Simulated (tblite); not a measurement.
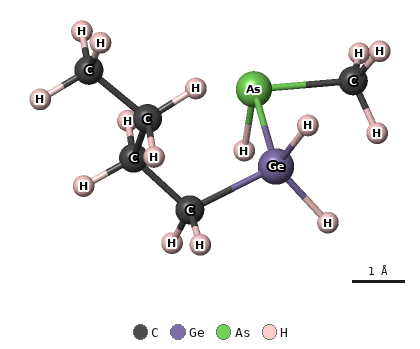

*The starting structure (ball-and-stick view, seen at a tilt). Sticks mark near contacts.*

# Geometry relaxation, with input and output: C5H15AsGe

C5H15AsGe, computed with GFN2-xTB geometry optimisation, gas phase (tblite 0.8.0).

### Input
```
{"job": {"xc": "GFN2-xTB", "basis": "xTB", "kind": "relax"}, "charge": 0, "multiplicity": 1}
C     -3.245200     0.401600    -0.899900
C     -2.172300     0.220600     0.146000
C     -1.288900    -1.012900    -0.156200
C     -0.246200    -1.264400     0.914200
Ge     1.186700     0.055300     0.908700
As     2.167900     0.162100    -1.287600
C      3.730700     1.182700    -0.639200
H     -3.915100    -0.478300    -0.924700
H     -2.791800     0.551000    -1.899300
H     -3.867500     1.297300    -0.645000
H     -1.543500     1.130300     0.180800
H     -2.653600     0.086300     1.151000
H     -0.804100    -0.878000    -1.134200
H     -1.948300    -1.906500    -0.231100
H      0.211800    -2.257500     0.744600
H     -0.719900    -1.287000     1.940400
H      2.272200    -0.353200     1.932700
H      0.638800     1.446900     1.293500
H      2.901400    -1.205200    -1.094900
H      4.182800     0.672100     0.249300
H      3.407400     2.209000    -0.344200
H      4.486400     1.247300    -1.441800
```

The first line tells a small driver script what to run in tblite; the rest is the geometry in Å.

Hardware: 1 CPU thread, shared host.

Launch command:
```bash
OMP_NUM_THREADS=1 python <driver script> task.json out
```

### Output
```
step      E/eV     max force
  0    -615.96017    1.285
  1    -616.07552    0.463
  2    -616.11527    0.358
  3    -616.13089    0.292
  4    -616.14382    0.256
  5    -616.15178    0.258
  6    -616.16162    0.282
  7    -616.16755    0.243
  8    -616.17093    0.135
  9    -616.17297    0.137
 10    -616.17488    0.115
 11    -616.17649    0.096
 12    -616.17779    0.083
 13    -616.17890    0.099
 14    -616.17997    0.102
 15    -616.18093    0.066
 16    -616.18173    0.059
 17    -616.18251    0.067
 18    -616.18344    0.089
 19    -616.18459    0.113
 20    -616.18597    0.108
 21    -616.18745    0.097
 22    -616.18879    0.076
 23    -616.18980    0.074
 24    -616.19050    0.061
 25    -616.19103    0.044
 26    -616.19150    0.054
 27    -616.19201    0.071
 28    -616.19258    0.072
 29    -616.19320    0.066
 30    -616.19376    0.057
 31    -616.19419    0.047
 32    -616.19449    0.048
 33    -616.19475    0.047
 34    -616.19503    0.042
 35    -616.19534    0.050
 36    -616.19568    0.049
 37    -616.19605    0.060
 38    -616.19649    0.064
 39    -616.19705    0.060
 40    -616.19773    0.075
 41    -616.19852    0.065
 42    -616.19950    0.081
 43    -616.20078    0.101
 44    -616.20231    0.098
 45    -616.20379    0.095
 46    -616.20501    0.067
 47    -616.20607    0.084
 48    -616.20710    0.087
 49    -616.20811    0.089
 50    -616.20903    0.082
 51    -616.20992    0.062
 52    -616.21085    0.081
 53    -616.21173    0.108
 54    -616.21267    0.088
 55    -616.21353    0.057
 56    -616.21447    0.056
 57    -616.21487    0.055
 58    -616.21559    0.059
 59    -616.21625    0.060
 60    -616.21715    0.068
 61    -616.21800    0.065
 62    -616.21872    0.048
 63    -616.21928    0.044
 64    -616.21982    0.048
 65    -616.22036    0.046
 66    -616.22083    0.044
 67    -616.22128    0.042
 68    -616.22179    0.044
 69    -616.22249    0.054
 70    -616.22303    0.054
 71    -616.22341    0.043
 72    -616.22370    0.038
 73    -616.22370    0.038
 74    -616.22385    0.034
 75    -616.22418    0.034
 76    -616.22431    0.029
 77    -616.22460    0.036
 78    -616.22480    0.036
 79    -616.22504    0.040
 80    -616.22525    0.038
 81    -616.22548    0.034
 82    -616.22569    0.033
 83    -616.22589    0.030
 84    -616.22609    0.036
 85    -616.22629    0.037
 86    -616.22649    0.035
 87    -616.22667    0.030
 88    -616.22685    0.026
 89    -616.22705    0.034
 90    -616.22734    0.043
 91    -616.22770    0.049
 92    -616.22809    0.047
 93    -616.22848    0.041
 94    -616.22886    0.048
 95    -616.22924    0.055
 96    -616.22956    0.039
 97    -616.22983    0.031
 98    -616.23009    0.034
 99    -616.23040    0.048
100    -616.23077    0.053
101    -616.23115    0.038
102    -616.23149    0.037
103    -616.23179    0.037
104    -616.23204    0.043
105    -616.23224    0.036
106    -616.23236    0.042
107    -616.23248    0.035
108    -616.23261    0.029
109    -616.23285    0.032
110    -616.23296    0.038
111    -616.23316    0.029
112    -616.23327    0.021
113    -616.23340    0.027
114    -616.23353    0.039
115    -616.23371    0.051
116    -616.23389    0.042
117    -616.23405    0.026
118    -616.23419    0.031
119    -616.23434    0.037
120    -616.23453    0.048
121    -616.23473    0.041
122    -616.23493    0.033
123    -616.23510    0.033
124    -616.23526    0.035
125    -616.23542    0.034
126    -616.23557    0.026
127    -616.23572    0.027
128    -616.23585    0.025
129    -616.23596    0.024
130    -616.23607    0.025
131    -616.23617    0.022
132    -616.23627    0.024
133    -616.23635    0.020
134    -616.23643    0.023
135    -616.23652    0.020
136    -616.23663    0.026
137    -616.23677    0.027
138    -616.23691    0.030
139    -616.23706    0.033
140    -616.23722    0.029
141    -616.23739    0.025
142    -616.23757    0.033
143    -616.23773    0.031
144    -616.23798    0.035
145    -616.23824    0.034
146    -616.23848    0.039
147    -616.23864    0.036
148    -616.23874    0.020
149    -616.23884    0.019
150    -616.23892    0.025
151    -616.23899    0.030
152    -616.23906    0.022
153    -616.23914    0.020
154    -616.23923    0.027
155    -616.23934    0.031
156    -616.23944    0.030
157    -616.23953    0.026
158    -616.23961    0.022
159    -616.23969    0.024
160    -616.23977    0.028
161    -616.23985    0.022
162    -616.23992    0.025
163    -616.23998    0.021
164    -616.24004    0.026
165    -616.24010    0.020
166    -616.24014    0.011
167    -616.24016    0.011
168    -616.24018    0.013
169    -616.24020    0.014
170    -616.24023    0.013
171    -616.24028    0.016
172    -616.24032    0.021
173    -616.24037    0.021
174    -616.24045    0.020
175    -616.24054    0.023
176    -616.24064    0.022
177    -616.24074    0.025
178    -616.24084    0.031
179    -616.24097    0.027
180    -616.24110    0.031
181    -616.24122    0.024
182    -616.24131    0.017
183    -616.24140    0.018
184    -616.24149    0.024
185    -616.24157    0.029
186    -616.24165    0.021
187    -616.24171    0.015
188    -616.24175    0.014
189    -616.24178    0.016
190    -616.24182    0.013
191    -616.24185    0.014
192    -616.24188    0.016
193    -616.24191    0.017
194    -616.24194    0.014
195    -616.24196    0.016
196    -616.24199    0.015
197    -616.24201    0.011
198    -616.24204    0.014
199    -616.24208    0.016
200    -616.24212    0.022
201    -616.24218    0.022
202    -616.24222    0.018
203    -616.24227    0.016
204    -616.24231    0.016
205    -616.24236    0.016
206    -616.24239    0.012
207    -616.24242    0.011
208    -616.24245    0.011
209    -616.24248    0.015
210    -616.24250    0.015
211    -616.24252    0.013
212    -616.24254    0.014
213    -616.24257    0.017
214    -616.24259    0.019
215    -616.24262    0.016
216    -616.24265    0.012
217    -616.24268    0.015
218    -616.24271    0.012
219    -616.24272    0.010
220    -616.24274    0.008
221    -616.24276    0.011
222    -616.24277    0.010
223    -616.24278    0.009
224    -616.24279    0.007
225    -616.24280    0.008
226    -616.24281    0.007
227    -616.24282    0.008
228    -616.24283    0.008
229    -616.24284    0.008
230    -616.24285    0.008
231    -616.24286    0.007
232    -616.24287    0.005
233    -616.24288    0.006
234    -616.24288    0.007
235    -616.24288    0.005
236    -616.24289    0.003
```

### Trajectory as extended XYZ (Å, eV, eV/Å), 5 of the 12 frames kept, from step=0 to step=236
```
22
Properties=species:S:1:pos:R:3:forces:R:3 step=0 energy=-615.96017
C    -3.2452    0.4016   -0.8999   -0.7480   0.4570  -0.3090
C    -2.1723    0.2206    0.1460    0.3480  -0.3500   0.6540
C    -1.2889   -1.0129   -0.1562   -0.8100  -0.0520   0.1070
C    -0.2462   -1.2644    0.9142   -0.4520  -0.5520   1.0690
Ge    1.1867    0.0553    0.9087    0.5880   0.3570  -0.3780
As    2.1679    0.1621   -1.2876    0.3620  -0.4050   0.1640
C     3.7307    1.1827   -0.6392    0.3520   0.1800   0.4290
H    -3.9151   -0.4783   -0.9247    0.3580   0.4580  -0.1000
H    -2.7918    0.5510   -1.8993   -0.3550  -0.1010   0.5420
H    -3.8675    1.2973   -0.6450    0.4750  -0.7220  -0.3450
H    -1.5435    1.1303    0.1808   -0.1680  -0.3900   0.0590
H    -2.6536    0.0863    1.1510    0.4410   0.1190  -0.7230
H    -0.8041   -0.8780   -1.1342   -0.0140  -0.0060   0.1330
H    -1.9483   -1.9065   -0.2311    0.2550   0.4640  -0.0320
H     0.2118   -2.2575    0.7446   -0.1970   0.3460   0.1430
H    -0.7199   -1.2870    1.9404    0.2930  -0.1340  -1.0110
H     2.2722   -0.3532    1.9327   -0.3330   0.2440   0.0180
H     0.6388    1.4469    1.2935    0.2340  -0.3070   0.1920
H     2.9014   -1.2052   -1.0949   -0.4090   0.4490  -0.0790
H     4.1828    0.6721    0.2493   -0.3050   0.5530  -0.7280
H     3.4074    2.2090   -0.3442    0.3470  -0.7130  -0.2420
H     4.4864    1.2473   -1.4418   -0.2630   0.1050   0.4360
22
Properties=species:S:1:pos:R:3:forces:R:3 step=64 energy=-616.21982
C    -3.1077    0.3957   -1.0145   -0.0140   0.0110  -0.0280
C    -2.0681    0.2124    0.0815    0.0210  -0.0200   0.0030
C    -1.3215   -1.1076   -0.0671    0.0200  -0.0300   0.0090
C    -0.2928   -1.3234    1.0341   -0.0050  -0.0130   0.0340
Ge    1.1755    0.0236    1.0191   -0.0300  -0.0140  -0.0040
As    1.9003    0.5960   -1.1997   -0.0120  -0.0460  -0.0030
C     3.6907    1.2565   -0.6850    0.0140   0.0180   0.0130
H    -3.8344   -0.4139   -0.9892   -0.0050  -0.0020   0.0070
H    -2.6311    0.3964   -1.9917    0.0200  -0.0060  -0.0290
H    -3.6393    1.3359   -0.8936   -0.0030   0.0230   0.0200
H    -1.3438    1.0338    0.0393    0.0050   0.0110  -0.0030
H    -2.5560    0.2485    1.0586    0.0190  -0.0240   0.0070
H    -0.8117   -1.1202   -1.0390    0.0080   0.0130  -0.0100
H    -2.0397   -1.9334   -0.0613   -0.0190   0.0100  -0.0150
H     0.1672   -2.3071    0.9054   -0.0250   0.0180   0.0120
H    -0.7869   -1.3280    2.0065    0.0130   0.0100  -0.0030
H     2.2898   -0.5424    1.8993    0.0150   0.0230  -0.0080
H     0.7531    1.2365    1.8364   -0.0160   0.0110   0.0210
H     2.3479   -0.8322   -1.3985   -0.0010   0.0070  -0.0200
H     4.0580    0.7712    0.2171    0.0290   0.0050  -0.0240
H     3.6352    2.3293   -0.5029    0.0020  -0.0050   0.0210
H     4.4047    1.0919   -1.4914   -0.0350  -0.0010  -0.0010
22
Properties=species:S:1:pos:R:3:forces:R:3 step=128 energy=-616.23585
C    -2.9927    0.4181   -1.0740    0.0000   0.0020  -0.0120
C    -2.0047    0.2139    0.0663   -0.0160   0.0090  -0.0020
C    -1.2867   -1.1258   -0.0351   -0.0160   0.0090  -0.0040
C    -0.3133   -1.3386    1.1165   -0.0220  -0.0110  -0.0010
Ge    1.1693   -0.0088    1.0820    0.0120   0.0010   0.0030
As    1.7778    0.5804   -1.1659   -0.0130   0.0030  -0.0080
C     3.5791    1.2623   -0.7329    0.0070  -0.0020   0.0010
H    -3.7499   -0.3638   -1.0650    0.0030   0.0060  -0.0020
H    -2.4768    0.3849   -2.0314    0.0100   0.0030  -0.0070
H    -3.4925    1.3799   -0.9857    0.0090  -0.0030   0.0060
H    -1.2592    1.0182    0.0505   -0.0070   0.0010  -0.0150
H    -2.5317    0.2700    1.0216    0.0010  -0.0130   0.0130
H    -0.7340   -1.1590   -0.9841    0.0010  -0.0120   0.0050
H    -2.0270   -1.9313   -0.0562    0.0050  -0.0060   0.0090
H     0.1175   -2.3394    1.0446    0.0130  -0.0010  -0.0020
H    -0.8460   -1.2893    2.0661    0.0010   0.0080   0.0140
H     2.3135   -0.5460    1.9400    0.0000  -0.0110  -0.0070
H     0.7499    1.2054    1.9027    0.0040  -0.0040   0.0000
H     2.2332   -0.8332   -1.4376    0.0000   0.0110   0.0090
H     4.1122    0.6020   -0.0528    0.0040   0.0080   0.0070
H     3.4840    2.2411   -0.2638    0.0150  -0.0060  -0.0120
H     4.1677    1.3784   -1.6424   -0.0090   0.0090   0.0030
22
Properties=species:S:1:pos:R:3:forces:R:3 step=171 energy=-616.24028
C    -2.8843    0.4276   -1.1477    0.0000   0.0050  -0.0050
C    -2.0029    0.2057    0.0735    0.0000  -0.0040  -0.0050
C    -1.3115   -1.1512    0.0321    0.0020   0.0020  -0.0040
C    -0.3432   -1.3395    1.1923   -0.0080  -0.0020  -0.0030
Ge    1.1908   -0.0674    1.0973    0.0010   0.0050   0.0120
As    1.6850    0.6443   -1.1431    0.0050   0.0050  -0.0090
C     3.5066    1.3058   -0.7609   -0.0010   0.0010   0.0020
H    -3.6535   -0.3398   -1.2090    0.0030   0.0020   0.0020
H    -2.2839    0.3868   -2.0549    0.0060   0.0020  -0.0060
H    -3.3711    1.3987   -1.1013   -0.0020   0.0030   0.0060
H    -1.2390    0.9924    0.1119   -0.0120  -0.0020   0.0110
H    -2.6040    0.2782    0.9829    0.0090   0.0010   0.0010
H    -0.7559   -1.2332   -0.9121    0.0010  -0.0080  -0.0010
H    -2.0676   -1.9425    0.0401    0.0100   0.0020  -0.0010
H     0.0526   -2.3569    1.1708    0.0010  -0.0020  -0.0020
H    -0.8688   -1.2215    2.1401   -0.0040   0.0020   0.0020
H     2.3660   -0.6897    1.8491    0.0010   0.0010  -0.0020
H     0.8804    1.1237    1.9976    0.0020  -0.0030   0.0020
H     2.1322   -0.7447   -1.5248    0.0000  -0.0060   0.0080
H     4.0776    0.6056   -0.1556    0.0000  -0.0050  -0.0010
H     3.4403    2.2509   -0.2236   -0.0120   0.0060  -0.0050
H     4.0438    1.4860   -1.6914   -0.0030  -0.0040  -0.0020
22
Properties=species:S:1:pos:R:3:forces:R:3 step=236 energy=-616.24289
C    -2.7603    0.4772   -1.1860    0.0000   0.0010   0.0000
C    -1.9999    0.1933    0.1017    0.0020  -0.0020   0.0010
C    -1.3152   -1.1676    0.0677    0.0010  -0.0030   0.0000
C    -0.3623   -1.3570    1.2407    0.0010   0.0020  -0.0010
Ge    1.1945   -0.1130    1.1196    0.0000  -0.0010  -0.0010
As    1.6099    0.5898   -1.1411    0.0030   0.0010   0.0010
C     3.4077    1.3378   -0.8160   -0.0030  -0.0010   0.0000
H    -3.5066   -0.2935   -1.3678   -0.0010   0.0000   0.0000
H    -2.0700    0.4963   -2.0289    0.0010  -0.0010  -0.0020
H    -3.2649    1.4388   -1.1318    0.0000   0.0020   0.0000
H    -1.2396    0.9710    0.2453   -0.0010   0.0010   0.0020
H    -2.6808    0.2343    0.9548    0.0000   0.0010   0.0000
H    -0.7467   -1.2534   -0.8688    0.0010   0.0000   0.0000
H    -2.0738   -1.9557    0.0641   -0.0010  -0.0020   0.0000
H     0.0138   -2.3821    1.2414   -0.0020   0.0020   0.0000
H    -0.8934   -1.2098    2.1812    0.0000  -0.0010  -0.0020
H     2.3835   -0.7631    1.8242    0.0000   0.0000   0.0000
H     0.9385    1.0740    2.0424    0.0010   0.0020  -0.0010
H     2.1078   -0.7867   -1.5058    0.0000  -0.0010   0.0000
H     4.0124    0.6927   -0.1829    0.0000   0.0000   0.0000
H     3.3083    2.3069   -0.3287    0.0010   0.0010   0.0000
H     3.9267    1.4891   -1.7619   -0.0010   0.0000   0.0000
```

### Key numbers

| quantity | value |
| --- | --- |
| outcome | converged |
| total energy | −616.2429 eV |
| wall time | 1.6 s |
| peak memory | 1 GiB |

Hardware used: one thread of Arm Neoverse V2. The machine was shared with other jobs.
